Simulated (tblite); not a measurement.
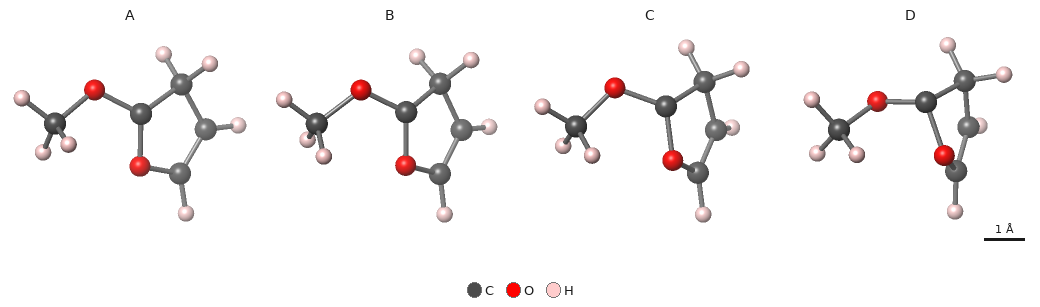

4 geometries from one relaxation of C₅H₇O₂ (multiplicity 2), in shuffled order. A ball-and-stick model, seen at a tilt.

Level of theory: GFN2-xTB geometry optimisation, gas phase (tblite 0.8.0). 

Question: Put them in the order of the run, from the start to the converged end.

Answer: D, C, B, A. They are steps 0, 13, 34, 95, at +1.367 eV, +0.305 eV, +0.023 eV relative to the last. The energy falls by 1.367 eV in 95 geometry steps. The largest moves after the best rigid fit, 1.05 Å, are those of O and H atoms. By element the largest moves are O 1.05 Å, H 1.04 Å, C 0.51 Å. Some distances before and after: C–O 1.434 → 1.382 Å, C–O 1.404 → 1.356 Å, C–C 1.544 → 1.503 Å, C–H 1.125 → 1.088 Å. Bond angles that change, for instance: O–C–C 104.6° → 119.9°, C–C–O 97.9° → 110.4°, O–C–H 126.4° → 115.5°. Groups turn about C–O by about 70°. Cost: 1.1 s on 1 thread of Intel(R) Xeon(R) Platinum 8259CL CPU @ 2.50GHz (shared host).
